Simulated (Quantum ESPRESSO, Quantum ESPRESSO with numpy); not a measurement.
# Band extrema and thermoelectric coefficients of Al5Ga3N8 (alloy, x = 0.375, one random ordering in a cell of 16 atoms, cell built by hand), part 7 of 7

Aim: where do the bands of Al5Ga3N8 (alloy, x = 0.375, one random ordering in a cell of 16 atoms, cell built by hand) have their extrema, how heavy are electrons and holes, and what Seebeck coefficient follows?

Quantum ESPRESSO 7.5; DFT PBEsol, scalar-relativistic, plane waves, GBRV ultrasoft pseudopotentials.

So far. Step 6 (Bands along a path): The path shows a direct gap of 3.04 eV (valence top at Γ, conduction bottom at Γ). Step 7 (Effective masses): The refined gap is 3.038 eV, within a few meV of the value on the ground-state mesh.

The structure was built from a prototype and need not be the compound's stable phase.

### Step 8. Transport from the interpolated bands

Boltzmann transport with one relaxation time: doping only moves the chemical potential, and τ drops out of the Seebeck and Hall coefficients.

This step: DFT PBEsol, scalar-relativistic, plane waves, GBRV ultrasoft pseudopotentials (Quantum ESPRESSO with numpy post-processing).

This step gave:

```yaml
hole_density_of_states_mass_at_300_k: 3.14 m_e, all valleys
electron_density_of_states_mass_at_300_k: 0.278 m_e, all valleys; rough where light
gap_used: 3.038 eV
```

Rigid bands, constant relaxation time; rows that the mesh does not resolve are left out; y agrees with x. Transport, by row, the first 40 of 48 rows:

```csv
T (K),"doping (cm^-3, + holes)",mu - E_VBM (eV),S x (uV/K),S z (uV/K),sigma/tau x (1/(Ω m s)),sigma/tau z (1/(Ω m s)),kappa_e/tau x (W/(m K s)),kappa_e/tau z (W/(m K s)),S² sigma/tau x (W/(m K² s)),S² sigma/tau z (W/(m K² s)),"R_H, B along z (cm³/C)",Lorenz number (1e-8 V²/K²),conductivity mass (m_e),minority/majority carriers,mean S with tau ~ 1/DOS (uV/K)
300,-1.00e21,3.558,-28.6,-29.1,6.64e19,6.62e19,4.80e14,4.78e14,5.43e10,5.62e10,-0.00613,2.41,0.425,2.40e-61,-14.8
300,-3.00e20,3.35,-53.5,-57.2,2.18e19,2.09e19,1.57e14,1.49e14,6.22e10,6.83e10,-0.0207,2.4,0.394,2.40e-57,-22.9
300,-1.00e20,3.238,-77.4,-91,8.05e18,6.80e18,6.07e13,5.14e13,4.83e10,5.63e10,-0.063,2.51,0.369,5.60e-55,-13.3
300,-3.00e19,3.146,-100.3,-111.4,2.79e18,2.02e18,2.09e13,1.65e13,2.81e10,2.51e10,-0.21,2.56,0.334,6.50e-53,-39
300,-1.00e19,3.085,-155.2,-161,1.01e18,7.02e17,6.66e12,5.03e12,2.43e10,1.82e10,-0.628,2.25,0.311,2.10e-51,-99.5
300,-3.00e18,3.039,-242,-246.2,3.15e17,2.17e17,1.93e12,1.43e12,1.84e10,1.32e10,-2.09,2.08,0.299,4.10e-50,-182.8
300,-1.00e18,3.006,-331.3,-335.1,1.06e17,7.31e16,6.33e11,4.67e11,1.17e10,8.21e9,-6.27,2.02,0.296,4.40e-49,-270.1
300,-1.00e17,2.945,-527.3,-530.8,1.07e16,7.35e15,6.28e10,4.62e10,2.97e9,2.07e9,-62.7,1.99,0.294,4.80e-47,-465
300,1.00e17,0.1873,862.1,867.1,2.32e15,1.87e15,1.42e10,1.26e10,1.72e9,1.40e9,35.9,2.1,1.3,4.80e-47,791
300,1.00e18,0.1277,663.8,668.7,2.32e16,1.87e16,1.42e11,1.26e11,1.02e10,8.34e9,3.59,2.1,1.3,4.80e-49,592.7
300,3.00e18,0.0992,569.2,574.2,6.95e16,5.60e16,4.25e11,3.77e11,2.25e10,1.85e10,1.19,2.1,1.3,5.30e-50,498.2
300,1.00e19,0.0677,466,471.1,2.32e17,1.86e17,1.42e12,1.26e12,5.03e10,4.14e10,0.357,2.1,1.3,4.70e-51,395.2
300,3.00e19,0.0382,372.7,378,6.95e17,5.59e17,4.27e12,3.79e12,9.65e10,7.99e10,0.117,2.11,1.3,5.00e-52,302.5
300,1.00e20,0.0035,273.6,280,2.31e18,1.86e18,1.43e13,1.27e13,1.73e11,1.46e11,0.0338,2.13,1.31,3.90e-53,205.2
300,3.00e20,-0.0341,191.1,200.3,6.83e18,5.53e18,4.30e13,3.82e13,2.49e11,2.22e11,0.0107,2.16,1.32,3.10e-54,128
300,1.00e21,-0.0913,116.4,128.6,2.18e19,1.87e19,1.40e14,1.23e14,2.95e11,3.10e11,0.00312,2.15,1.36,1.00e-55,76.8
600,-1.00e21,3.551,-56.3,-57.4,6.60e19,6.58e19,9.21e14,9.17e14,2.09e11,2.17e11,-0.00614,2.33,0.428,7.30e-31,-29.5
600,-3.00e20,3.336,-100.4,-106.5,2.15e19,2.06e19,3.02e14,2.83e14,2.17e11,2.34e11,-0.0208,2.32,0.398,1.60e-28,-43.4
600,-1.00e20,3.212,-144.2,-160.2,7.83e18,6.84e18,1.17e14,1.02e14,1.63e11,1.76e11,-0.0632,2.49,0.376,5.30e-27,-48.6
600,-3.00e19,3.109,-201.1,-221.7,2.58e18,2.04e18,4.01e13,3.41e13,1.04e11,1.01e11,-0.212,2.65,0.352,1.30e-25,-100
600,-1.00e19,3.035,-273.7,-293.8,9.00e17,6.88e17,1.38e13,1.17e13,6.74e10,5.94e10,-0.637,2.63,0.34,1.60e-24,-176.5
600,-3.00e18,2.965,-368.3,-387.8,2.76e17,2.08e17,4.15e12,3.54e12,3.74e10,3.12e10,-2.12,2.6,0.334,2.10e-23,-272.8
600,-1.00e18,2.906,-460.3,-479.5,9.25e16,6.94e16,1.39e12,1.18e12,1.96e10,1.60e10,-6.37,2.59,0.332,1.90e-22,-365.2
600,-1.00e17,2.786,-657.4,-676.5,9.28e15,6.95e15,1.39e11,1.18e11,4.01e9,3.18e9,-63.7,2.58,0.331,2.00e-20,-562.6
600,1.00e17,0.4402,962.9,973.1,2.16e15,1.87e15,2.24e10,1.99e10,2.00e9,1.77e9,32.5,1.75,1.37,2.00e-20,900.6
600,1.00e18,0.3211,764.5,774.7,2.16e16,1.87e16,2.24e11,1.99e11,1.26e10,1.12e10,3.25,1.75,1.37,2.00e-22,702.2
600,3.00e18,0.2642,669.8,680.1,6.48e16,5.61e16,6.73e11,5.98e11,2.90e10,2.59e10,1.08,1.75,1.37,2.20e-23,607.7
600,1.00e19,0.2018,566.2,576.4,2.16e17,1.87e17,2.24e12,1.99e12,6.92e10,6.21e10,0.325,1.75,1.37,2.00e-24,504.2
600,3.00e19,0.1444,471.9,482.1,6.47e17,5.61e17,6.72e12,5.97e12,1.44e11,1.30e11,0.108,1.74,1.37,2.20e-25,410.3
600,1.00e20,0.0801,369.4,379.5,2.15e18,1.87e18,2.23e13,1.98e13,2.93e11,2.69e11,0.0323,1.74,1.37,1.90e-26,309.2
600,3.00e20,0.0178,277.9,287.9,6.40e18,5.61e18,6.65e13,5.89e13,4.94e11,4.65e11,0.0107,1.74,1.38,1.90e-27,221.8
600,1.00e21,-0.0627,183.2,191.4,2.08e19,1.88e19,2.17e14,1.92e14,6.98e11,6.88e11,0.00318,1.73,1.4,1.20e-28,138.4
900,-1.00e21,3.54,-82,-83.7,6.52e19,6.51e19,1.32e15,1.31e15,4.38e11,4.56e11,-0.00615,2.24,0.432,1.50e-20,-43.5
900,-3.00e20,3.312,-139.8,-146.7,2.12e19,2.04e19,4.31e14,4.04e14,4.14e11,4.38e11,-0.0208,2.24,0.404,9.70e-19,-65.2
900,-1.00e20,3.172,-200,-214.6,7.55e18,6.82e18,1.63e14,1.45e14,3.02e11,3.14e11,-0.0632,2.38,0.386,1.80e-17,-92.6
900,-3.00e19,3.051,-277.9,-297.5,2.39e18,2.05e18,5.38e13,4.68e13,1.85e11,1.81e11,-0.212,2.51,0.372,2.80e-16,-160.7
900,-1.00e19,2.955,-361.7,-382.7,8.16e17,6.84e17,1.86e13,1.61e13,1.07e11,1.00e11,-0.639,2.56,0.365,2.90e-15,-243.5
900,-3.00e18,2.858,-461,-482.6,2.47e17,2.05e17,5.66e12,4.90e12,5.26e10,4.78e10,-2.13,2.57,0.362,3.40e-14,-342.8
900,-1.00e18,2.772,-554.4,-576.1,8.27e16,6.85e16,1.89e12,1.64e12,2.54e10,2.27e10,-6.4,2.58,0.361,3.10e-13,-436.1
900,-1.00e17,2.592,-752.2,-773.9,8.28e15,6.85e15,1.90e11,1.64e11,4.68e9,4.10e9,-64,2.58,0.361,3.10e-11,-634
```

Mean of the diagonal. Seebeck coefficient against p-type doping:

| p-type doping (cm^-3) | 300 K (μV/K) | 600 K (μV/K) | 900 K (μV/K) |
| --- | --- | --- | --- |
| 1.0e17 | 864 | 966 | 1013 |
| 1.0e18 | 665 | 768 | 815 |
| 3.0e18 | 571 | 673 | 720 |
| 1.0e19 | 468 | 570 | 616 |
| 3.0e19 | 374 | 475 | 522 |
| 1.0e20 | 276 | 373 | 419 |
| 3.0e20 | 194 | 281 | 325 |
| 1.0e21 | 120 | 186 | 224 |

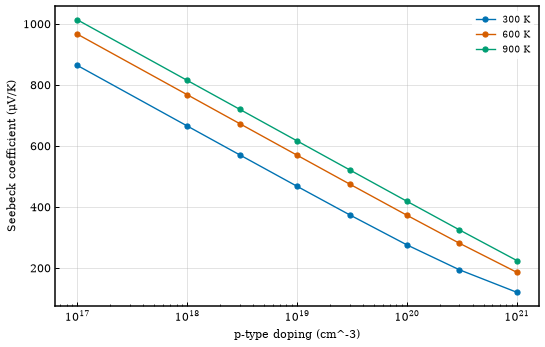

Seebeck coefficient against p-type doping.

The density of states has structure finer than the step of the table below, so its rows give means over 0.25 eV, whole bins alone (the curve runs from -1.5 to 4.5 eV). Peaks (eV: height): -0.980: 12.7, -0.620: 12.5.

Density of states against energy, zero at the valence-band maximum; means over each step:

| energy (eV) | density of states (states/eV/cell) |
| --- | --- |
| -1.25 | 11.5 |
| -1.00 | 12.2 |
| -0.75 | 11.0 |
| -0.50 | 8.29 |
| -0.25 | 5.83 |
| 0.00 | 1.08 |
| 0.25 | 0 |
| 0.50 | 0 |
| 0.75 | 0 |
| 1.00 | 0 |
| 1.25 | 0 |
| 1.50 | 0 |
| 1.75 | 0 |
| 2.00 | 0 |
| 2.25 | 0 |
| 2.50 | 0 |
| 2.75 | 0 |
| 3.00 | 0.0128 |
| 3.25 | 0.231 |
| 3.50 | 0.656 |
| 3.75 | 1.02 |
| 4.00 | 1.37 |
| 4.25 | 1.77 |

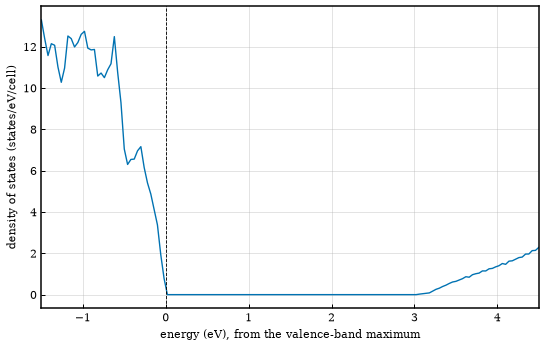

Density of states, plotted against energy.

Settings: bands on 10×10×10 points, 657 star functions (5 a point), sums on 60×60×72; no shift of the gap.

The thermal density-of-states mass of electrons, 0.28 mₑ, agrees with 0.28 mₑ from the curvature and the valley count.

### Step 9. Outcome

| Item | Value |
| --- | --- |
| gap | 3.038 eV, direct |
| valence-band maximum | Γ |
| conduction-band minimum | Γ |
| electron masses (mₑ) | 0.251, 0.251, 0.359 |
| hole masses along [100], from the top branch down (mₑ) | 12.1, 0.216 |
| hole masses along [001], from the top branch down (mₑ) | 1.21, 1.21 |
| Seebeck coefficient at 300 K, n-type 1e19 cm⁻³ (x, y, z) | -155, -155, -161 µV/K |
| Seebeck coefficient at 300 K, p-type 1e19 cm⁻³ (x, y, z) | 466, 466, 471 µV/K |

In words: Al5Ga3N8 (alloy, x = 0.375, one random ordering in a cell of 16 atoms, cell built by hand) has a direct gap of 3.04 eV at this level, from Γ to Γ, with conductivity masses of 0.28 mₑ (from the curvature) for electrons and 1.3 mₑ (thermal average) for holes. The valence top is 2-fold degenerate, so holes have several branches whose masses depend on direction. At 1e20 cm⁻³ and 300 K the power factor over τ is larger for holes, by a factor of 3.2; equal relaxation times are assumed, which favours heavy bands. Between 1e17 and 1e18 cm⁻³ the Seebeck coefficient of holes falls by 198 µV/K, the (k/e) ln 10 = 198 µV/K a decade of a non-degenerate gas. Semilocal functionals usually give gaps that are too small, and light masses that are too light along with them. Spin–orbit coupling is left out, which can shift and split bands of the heavier elements. One small ordered cell stands for the alloy; a random alloy has other splittings and another bowing.

Measured cost of this study's runs, whether or not they are used above (Quantum ESPRESSO's pw.x, PBEsol, Al5Ga3N8, 16 atoms, cutoff 45 Ry), all on 4 MPI ranks of Arm Neoverse V2, shared host:

| run | k-mesh | dense mesh | runs | wall time |
| --- | --- | --- | --- | --- |
| SCF | 4×4×4 | – | 2 | 69 to 74 s each |
| cell relaxation | 4×4×4 | – | 1 | 7.1 min |
| states at fixed density | 10×10×10 | 10×10×10 | 1 | 5.9 min |
| bands at fixed density | – | – | 2 | 4 to 4.3 min each |

Each time is that of one step. Some steps read the files of earlier runs, which need not all be listed here.

[Launcher and loader lines and one remark on files are left out of these logs.]

[Logs are printed without paths, hosts, clocks, repeated set-up lines and the standing remarks that a program may print on its own settings, such as how far it seeks lower states.]

[Hosts, paths, dates, database ids (printed as entryN), source tags and the programs' standing remarks are cut or masked in the printed files.]
